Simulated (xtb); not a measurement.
**GFN0-xTB run of C4H5NS (2-methylthiazole)**

What is the vertical singlet–triplet gap of C4H5NS (2-methylthiazole) at GFN0-xTB? 

Program for the calculation: xtb 6.7.1 later snapshot.

16 further runs of the same task are left out: 16 set aside as unsound or not needed.

**1. Starting point**

The species is C4H5NS (11 atoms), meant as a singlet with charge 0. As SMILES, `Cc1nccs1`. The shape is that of a PBE0-D4/def2-TZVP optimisation.

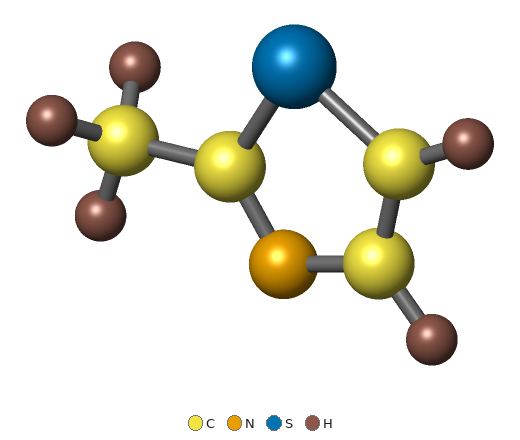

The structure, seen from a chosen angle (carbon yellow, nitrogen amber, sulfur blue, hydrogen brown).

**2. Energy and gradient at GFN0-xTB**

Input file xcontrol:

```
$chrg 0
$spin 0
$end
```

Input file mol.xyz:

```xyz
11

C     -0.66282    -0.76129     1.66977
C     -0.18207    -0.17214     0.39188
N      1.03270    -0.28124    -0.05120
C      1.18475     0.36079    -1.24528
C      0.07560     0.97417    -1.73331
S     -1.22194     0.73844    -0.64883
H      0.16276    -1.29991     2.13319
H     -1.48924    -1.45632     1.50448
H     -1.01063     0.01102     2.35990
H      2.15051     0.35181    -1.73301
H     -0.03961     1.53467    -2.64759
```

On the command line:

```bash
$ xtb mol.xyz --json --grad -I xcontrol --gfn 0 -P 1 | tee run.log
```

The log of the run:

```text
* xtb version 6.7.1
[...]
          :  # basis functions                  40          :
[...]
          :  # electrons                        32          :
[...]
 Zeroth order Hamiltonian       ...        0 min,  0.001 sec ( 15.102%)
[...]
         ::                     SUMMARY                     ::
         :::::::::::::::::::::::::::::::::::::::::::::::::::::
         :: total energy             -17.415470944550 Eh    ::
         :: gradient norm              0.052803726223 Eh/a0 ::
         :: HOMO-LUMO gap              3.766052160520 eV    ::
         ::.................................................::
         :: H0 energy                -17.570043979685 Eh    ::
         :: repulsion energy           0.233200777639 Eh    ::
         :: electrostat energy        -0.050959718426 Eh    ::
         :: -> Gsolv                   0.000000000000 Eh    ::
         ::    -> Gsasa                0.000000000000 Eh    ::
         ::    -> Gshift               0.000000000000 Eh    ::
         :: dispersion energy         -0.003540628387 Eh    ::
         :: short-range corr.         -0.024127395691 Eh    ::
         :: add. restraining           0.000000000000 Eh    ::
         :: total charge               0.000000000000 e     ::
         :::::::::::::::::::::::::::::::::::::::::::::::::::::
[...]
        16        2.0000           -0.4118007             -11.2057 (HOMO)
        17                         -0.2734008              -7.4396 (LUMO)
[...]
     #   Z          covCN         q      C6AA      α(0)
     1   6          3.772    -0.426    33.491     8.346
     2   6          3.017     0.369    21.877     7.649
     3   7          1.969    -0.697    40.890     9.521
     4   6          3.206     0.341    21.951     7.611
     5   6          2.915    -0.278    37.545    10.016
     6  16          2.340     0.050   136.539    19.701
     7   1          0.925     0.187     1.169     1.691
     8   1          0.924     0.136     1.490     1.909
     9   1          0.924     0.137     1.484     1.905
    10   1          0.925     0.048     2.349     2.397
    11   1          0.926     0.135     1.497     1.914
[...]
          | TOTAL ENERGY              -17.415470944550 Eh   |
          | GRADIENT NORM               0.052803726223 Eh/α |
          | HOMO-LUMO GAP               3.766052160520 eV   |
           -------------------------------------------------
[...]
```

Standard error:

```text
normal termination of xtb
```

It took 0.03 s on 1 thread of Arm Neoverse N1, shared host.

**3. The triplet**

Input file mol.coord:

```
$coord
     -1.252548269924     -1.438629601416      3.155407991116  c
     -0.344062435511     -0.325297455093      0.740545873718  c
      1.951520168901     -0.531466575290     -0.096753977581  n
      2.238853026150      0.681794288504     -2.353238148474  c
      0.142863295022      1.840914498827     -3.275481189075  c
     -2.309131940725      1.395449359469     -1.226111001441  s
      0.307571824044     -2.456473886662      4.031144871790  h
     -2.814255733838     -2.752045949815      2.843055159977  h
     -1.909813913331      0.020824781893      4.459564681504  h
      4.063874928269      0.664824547905     -3.274914271238  h
     -0.074852051796      2.900105991679     -5.003219990298  h
$end
```

On the command line:

```bash
$ xtb --gfn 0 --json --grad -u 2 --parallel 1 -- mol.coord > out.txt 2> xtb.err
```

The log of the run:

```text
* xtb version 6.7.1
[...]
          :  # basis functions                  40          :
[...]
          :  # electrons                        32          :
[...]
 Zeroth order Hamiltonian       ...        0 min,  0.000 sec ( 14.700%)
[...]
         ::                     SUMMARY                     ::
         :::::::::::::::::::::::::::::::::::::::::::::::::::::
         :: total energy             -17.277071077894 Eh    ::
         :: gradient norm              0.158190676117 Eh/a0 ::
         :: HOMO-LUMO gap              1.122631306646 eV    ::
         ::.................................................::
         :: H0 energy                -17.431644113023 Eh    ::
         :: repulsion energy           0.233200777633 Eh    ::
         :: electrostat energy        -0.050959718426 Eh    ::
         :: -> Gsolv                   0.000000000000 Eh    ::
         ::    -> Gsasa                0.000000000000 Eh    ::
         ::    -> Gshift               0.000000000000 Eh    ::
         :: dispersion energy         -0.003540628387 Eh    ::
         :: short-range corr.         -0.024127395691 Eh    ::
         :: add. restraining           0.000000000000 Eh    ::
         :: total charge               0.000000000000 e     ::
         :::::::::::::::::::::::::::::::::::::::::::::::::::::
[...]
        17        1.0000           -0.2734008              -7.4396 (HOMO)
        18                         -0.2321448              -6.3170 (LUMO)
[...]
     #   Z          covCN         q      C6AA      α(0)
     1   6          3.772    -0.426    33.491     8.346
     2   6          3.017     0.369    21.877     7.649
     3   7          1.969    -0.697    40.890     9.521
     4   6          3.206     0.341    21.951     7.611
     5   6          2.915    -0.278    37.545    10.016
     6  16          2.340     0.050   136.539    19.701
     7   1          0.925     0.187     1.169     1.691
     8   1          0.924     0.136     1.490     1.909
     9   1          0.924     0.137     1.484     1.905
    10   1          0.925     0.048     2.349     2.397
    11   1          0.926     0.135     1.497     1.914
[...]
          | TOTAL ENERGY              -17.277071077894 Eh   |
          | GRADIENT NORM               0.158190676117 Eh/α |
          | HOMO-LUMO GAP               1.122631306646 eV   |
           -------------------------------------------------
[...]
```

Standard error:

```text
normal termination of xtb
```

Run time: 0.03 s. Hardware: 1 thread of Arm Neoverse N1, shared host.

**4. Outcome**

At GFN0-xTB:

| quantity | value |
| --- | --- |
| singlet: total energy | -17.41547 Eh |
| singlet: dipole moment | 4.37 D |
| singlet: HOMO energy | -11.21 eV |
| singlet: LUMO energy | -7.44 eV |
| singlet: HOMO–LUMO gap | 3.77 eV |
| singlet: dispersion energy | -9.30 kJ/mol |
| singlet: largest force on an atom | 1.855 eV/Å |
| singlet: mean polarisability (D4 model) | 72.7 bohr³ |
| triplet: total energy | -17.27707 Eh |
| triplet: dipole moment | 3.91 D |
| triplet: HOMO energy (partly filled) | -7.44 eV |
| triplet: LUMO energy | -6.32 eV |
| triplet: dispersion energy | -9.30 kJ/mol |
| triplet: largest force on an atom | 5.364 eV/Å |
| triplet: mean polarisability (D4 model) | 72.7 bohr³ |
| vertical energy of the triplet above the singlet | 3.766 eV |

**Reading.** The method runs without spin polarisation, so open shells lack the exchange term that lowers high spin: such gaps come out too high and can have the wrong sign. The largest force (singlet) is 1.85 eV/Å: the shape isn't a stationary point for this species at this level. At this shape the triplet lies 3.77 eV (87 kcal/mol) above the singlet.
